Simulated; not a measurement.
# Single-point calculation, with input and output: C$_{2}$H$_{4}$BrCl (charge +1)

- system: C$_{2}$H$_{4}$BrCl, charge +1, multiplicity 2
- method: BCCD(T)/cc-pVDZ, UHF

The geometry is that of the parent species in another charge or spin state. The geometry comes from this level: PBE0-D4/def2-TZVP.

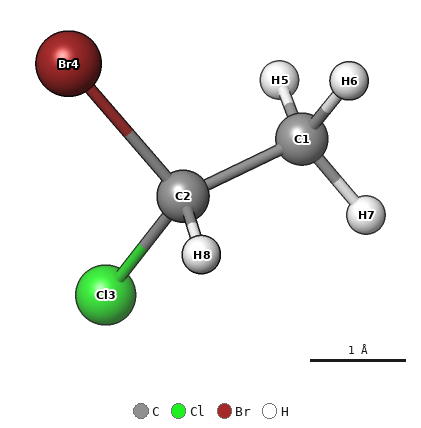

Figure 1. The input geometry (ball-and-stick view, seen at a tilt; atoms are numbered from 1 in the order of the input). Bond lengths as drawn: Br–C 1.95 Å, C–C 1.50 Å, C–Cl 1.77 Å and C–H 1.09 Å.

The input:
```yaml
crystal:
  periodic: [false, false, false]
  atoms:
    - {symbol: C, position_ang: [0.165300, 0.812500, 0.022800]}
    - {symbol: C, position_ang: [-0.091600, -0.665200, 0.116100]}
    - {symbol: Cl, position_ang: [1.308100, -1.595600, -0.439400]}
    - {symbol: Br, position_ang: [-1.682700, -1.150500, -0.897800]}
    - {symbol: H, position_ang: [0.352400, 1.105700, -1.010200]}
    - {symbol: H, position_ang: [-0.699500, 1.363100, 0.396600]}
    - {symbol: H, position_ang: [1.039500, 1.067300, 0.626000]}
    - {symbol: H, position_ang: [-0.299600, -0.994300, 1.130100]}
basis:
  gaussian: {orbitals: cc-pVDZ}
total_charge: 1
magnetization: {spin_polarized: true, initial_magnetization: 1}
correlation: {method: bccd_t, frozen_orbitals: {Br: 9, C: 1, Cl: 5, H: 0}}
accuracy: high
scf: {omitted_lower_state_checks: [cluster_reference, increment]}
```

Command:
```bash
dft run in.yaml --threads 1 --pin off --max-ram 3480MiB --events-out events.jsonl --progress --plain --runs-dir runs
```

Log:
```
Functional definition: HF
  name "HF"
  exchange = exact_x
  correlation = 0
these checks for a lower state are left out or cut short: cluster_reference, increment
2157 factors; integrals over basis functions are off by at most 4.8e-9 eV
mean field evaluation 1: about -84613.3058 eV, gradient 2.1e1 eV
mean field evaluation 2: about -84613.4320 eV, gradient 2.1e1 eV
mean field evaluation 4: about -84616.1427 eV, gradient 2.7e0 eV
mean field evaluation 8: about -84616.3485 eV, gradient 2.8e-1 eV
mean field evaluation 16: about -84616.3512 eV, gradient 4.2e-2 eV
mean field evaluation 32: about -84616.3754 eV, gradient 2.2e-3 eV
mean field evaluation 64: about -84615.6643 eV, gradient 4.9e-1 eV
mean field evaluation 96: about -84613.6477 eV, gradient 2.1e1 eV
mean field evaluation 128: about -84616.3511 eV, gradient 8.8e-3 eV
mean field evaluation 160: about -84616.3744 eV, gradient 1.4e-1 eV
mean field -84616.37542917 eV, -3109.5944419828 hartree, gradient 1.7e-8 eV, S^2 0.758866; 8 other end points of the search recorded, 0 dependent functions left out
16 core orbitals not correlated: weight in the atoms' cores, before any rotation towards them, 1.000 or more for the frozen orbitals, at most 0.000 for the correlated occupied ones
reference -84616.37542917 eV, -3109.5944419828 hartree; 18, 17 occupied and 59, 60 virtual orbitals, 2157 factors
second order -14.34944019 eV of doubles, -0.00000000 eV of singles
cycle   1  -15.17685354 eV  change   -8.3e-1 eV  update   9.3e-2
cycle   2  -15.55853451 eV  change   -3.8e-1 eV  update   3.2e-2
cycle   3  -15.64964996 eV  change   -9.1e-2 eV  update   2.5e-2
cycle   4  -15.65721760 eV  change   -7.6e-3 eV  update   1.6e-2
cycle   5  -15.65455164 eV  change    2.7e-3 eV  update   1.2e-2
cycle   6  -15.65430228 eV  change    2.5e-4 eV  update   8.7e-3
cycle   7  -15.65197080 eV  change    2.3e-3 eV  update   6.3e-3
cycle   8  -15.65468513 eV  change   -2.7e-3 eV  update   4.3e-3
cycle   9  -15.65791322 eV  change   -3.2e-3 eV  update   2.8e-3
cycle  10  -15.65201412 eV  change    5.9e-3 eV  update   1.8e-3
cycle  11  -15.65123849 eV  change    7.8e-4 eV  update   1.4e-3
cycle  12  -15.65396507 eV  change   -2.7e-3 eV  update   1.2e-3
cycle  13  -15.65369693 eV  change    2.7e-4 eV  update   1.2e-3
cycle  14  -15.65215056 eV  change    1.5e-3 eV  update   1.2e-3
cycle  15  -15.65340850 eV  change   -1.3e-3 eV  update   1.1e-3
cycle  16  -15.65351687 eV  change   -1.1e-4 eV  update   1.1e-3
cycle  17  -15.65424456 eV  change   -7.3e-4 eV  update   1.1e-3
cycle  18  -15.67278757 eV  change   -1.9e-2 eV  update   1.1e-3
cycle  19  -15.67363494 eV  change   -8.5e-4 eV  update   2.1e-3
cycle  20  -15.67376229 eV  change   -1.3e-4 eV  update   2.2e-3
cycle  21  -15.67095858 eV  change    2.8e-3 eV  update   2.1e-3
cycle  22  -15.65847074 eV  change    1.2e-2 eV  update   1.8e-3
cycle  23  -15.66804808 eV  change   -9.6e-3 eV  update   5.4e-4
cycle  24  -15.66440460 eV  change    3.6e-3 eV  update   1.5e-3
cycle  25  -15.65363859 eV  change    1.1e-2 eV  update   1.1e-3
cycle  26  -15.65934054 eV  change   -5.7e-3 eV  update   2.7e-4
cycle  27  -15.65608229 eV  change    3.3e-3 eV  update   4.8e-4
cycle  28  -15.65511761 eV  change    9.6e-4 eV  update   1.2e-4
cycle  29  -15.65548642 eV  change   -3.7e-4 eV  update   6.4e-5
cycle  30  -15.65532769 eV  change    1.6e-4 eV  update   4.3e-5
cycle  31  -15.65526784 eV  change    6.0e-5 eV  update   2.0e-5
cycle  32  -15.65529514 eV  change   -2.7e-5 eV  update   9.3e-6
cycle  33  -15.65529150 eV  change    3.6e-6 eV  update   6.1e-6
cycle  34  -15.65528589 eV  change    5.6e-6 eV  update   3.8e-6
cycle  35  -15.65528638 eV  change   -4.9e-7 eV  update   2.3e-6
cycle  36  -15.65528626 eV  change    1.2e-7 eV  update   1.3e-6
cycle  37  -15.65528634 eV  change   -8.1e-8 eV  update   9.2e-7
cycle  38  -15.65528633 eV  change    1.3e-8 eV  update   6.2e-7
cycle  39  -15.65528647 eV  change   -1.4e-7 eV  update   4.4e-7
cycle  40  -15.65528626 eV  change    2.0e-7 eV  update   2.6e-7
cycle  41  -15.65528617 eV  change    9.3e-8 eV  update   1.8e-7
cycle  42  -15.65528610 eV  change    6.4e-8 eV  update   1.3e-7
cycle  43  -15.65528614 eV  change   -3.2e-8 eV  update   9.0e-8
cycle  44  -15.65528618 eV  change   -4.5e-8 eV  update   6.4e-8
cycle  45  -15.65528618 eV  change   -2.9e-9 eV  update   4.5e-8
cycle  46  -15.65528619 eV  change   -1.1e-8 eV  update   2.5e-8
cycle  47  -15.65528620 eV  change   -2.1e-9 eV  update   1.5e-8
cycle  48  -15.65528620 eV  change   -6.1e-9 eV  update   9.6e-9
cycle  49  -15.65528620 eV  change   -2.3e-9 eV  update   7.4e-9
cycle  50  -15.65528620 eV  change    1.4e-9 eV  update   6.0e-9
cycle  51  -15.65528620 eV  change    3.0e-9 eV  update   5.0e-9
cycle  52  -15.65528620 eV  change    1.0e-9 eV  update   4.6e-9
cycle  53  -15.65528620 eV  change  -4.6e-10 eV  update   4.3e-9
perturbative correction -0.52236494 eV, -0.0191965573 hartree
Total energy: -84632.55308031 eV, -3110.1889596964 hartree
Checks for a lower state left out: cluster_reference, increment
```

Key numbers:

- outcome: converged
- total energy: −3110.188960 hartree
- SCF energy: −3109.594442 hartree
- MP2 energy: −3110.121774 hartree
- correlation energy: −0.594518 hartree
- (T) correction: −0.019197 hartree
- basis functions: 93
- T1 diagnostic: 0.039
- ⟨S²⟩: 0.759
- SCF solution under orbital rotations: stable
- hardware: 1 thread of Arm Neoverse V1, 24 GiB of memory available, shared host
- wall time: 6.2 min
- peak memory: 1.5 GiB
